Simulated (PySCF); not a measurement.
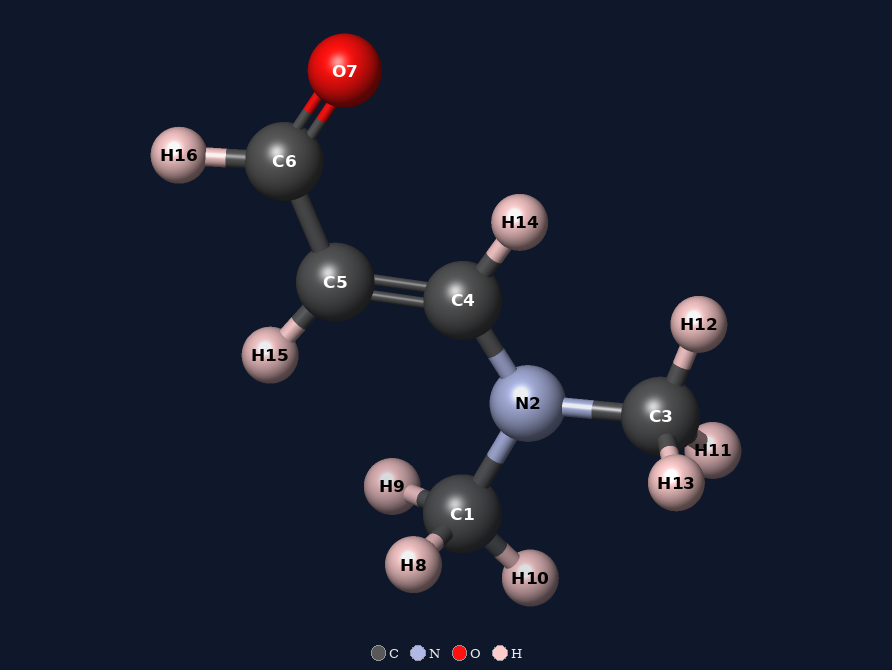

The geometry was computed by an optimisation with PBE0-D3(BJ)/def2-TZVP. No frequency run is at hand to confirm it as a minimum. Method: GIAO ωB97X-D/pcSseg-2 NMR shielding, non-relativistic, gas phase (PySCF 2.14.0), and the same with a continuum solvent (IEF-PCM, Bondi radii x 1.2, gas-phase geometry).

How do dipole (D), HOMO–LUMO gap (eV), σ(O7) (ppm), σ(N2) (ppm), σ(C6) (ppm) change in chloroform (ε = 4.7)?

```csv
medium,dipole (D),HOMO–LUMO gap (eV),σ(O7) (ppm),σ(N2) (ppm),σ(C6) (ppm)
gas phase,5.82,8.76,−218.9,170.1,−10.6
chloroform,7.25,8.64,−157.7,156.5,−13.4
```

Cost: of two timed runs behind this (wB97X-D/pcSseg-2 NMR shielding), the shorter needed 1.7 min of wall time and the longer 1.9 min, on one thread of Arm Neoverse V1. Shared hosts.
